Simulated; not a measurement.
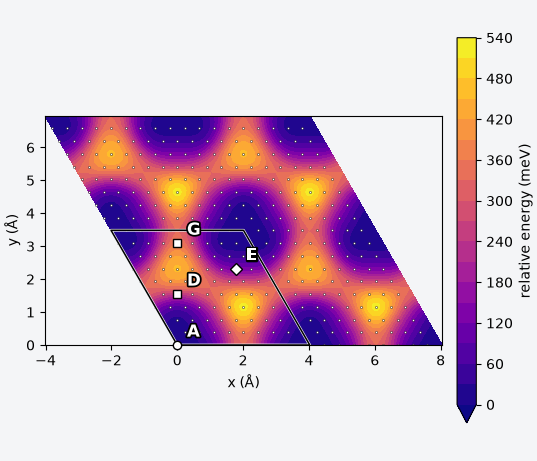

Cl on a two-dimensional sheet of Ge of the honeycomb type (2 atoms of substrate and one adsorbate in a 1 × 1 cell). Cl is moved over the surface cell; relaxed at each place: the height of the adsorbate's atoms; substrate rigid; the origin of the map has the adsorbate above Ge1. Places are given modulo a cell vector. The map is drawn in real space over the plane of the surface. Grid: 9 × 9 points; 19 points were computed and 62 follow by symmetry. All energies are given in meV relative to the lowest grid point. With one adsorbate in each 1 × 1 cell, its nearest image is 4.0 Å away, so neighbouring adsorbates interact. All numbers below come from DFT PBE+D3(BJ), scalar-relativistic, plane waves, PAW. Settings: cutoff 420 eV, k-mesh 9×9×1, gaussian smearing 0.1 eV, spin-polarised.

In the figure: filled contours, dots at the grid points, the outline of one cell of the 2 × 2 shown, lettered points. Between grid points the surface is interpolated.

**What kind of point is each of A, D, E: minimum, saddle, maximum or slope?**

A: minimum; D: on a slope; E: on a slope. (In these two coordinates alone; a stationary point may lie a little off the grid point.)

**Rank the lettered points by energy, lowest first.**

A (0 meV), E (128 meV), D (243 meV), G (354 meV).

PAW datasets: the set soft_1.

Timing: the run behind this (3 atoms in its input) took 49 min of wall time on one thread of Arm Neoverse V2. Command: `dft run input.yaml --threads 1 --pin off --max-ram 3072MiB --backend cpu --events-out ev --progress --plain --runs-dir out`. The host was shared, so the time is rough. The program was a development build.
